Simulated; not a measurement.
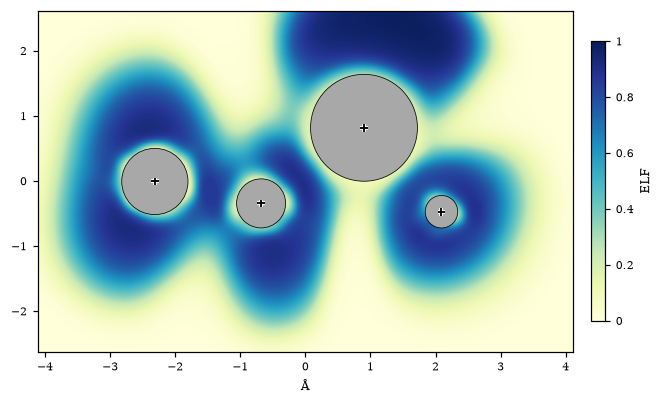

The electron localisation function on a plane through atoms (crosses mark nuclei in the plane; grey discs cover the cores).

Theory: isolated molecule in a Gaussian basis; Kohn-Sham density functional theory, functional PBE0.

Candidates:
A. CClFGe (SMILES [F][Ge]#[C]Cl) (triplet)
B. H7N3Si2 (SMILES N[Si](N)=N[SiH3])
C. CH6BFGe (SMILES FB[CH2][GeH3])

Which candidate gave the map?

Candidate A: CClFGe on the molecular plane, which holds C, Cl, F and Ge. C–Cl (1.67 Å): the ELF peaks at about 0.85 between the atoms (a covalent bond). Ge–F (1.76 Å): the ELF peaks at about 0.80 in the valence shell of F, 0.5 Å from its nucleus, and is about 0.20 at the midpoint.

Run times: 3 timed runs behind this (inputs of 4 to 12 atoms) took 16 to 33 s of wall time each, on 1 to 2 threads of Intel Xeon at 2.5 GHz (Skylake/Cascade Lake). The hosts were shared, and the program was a development build.
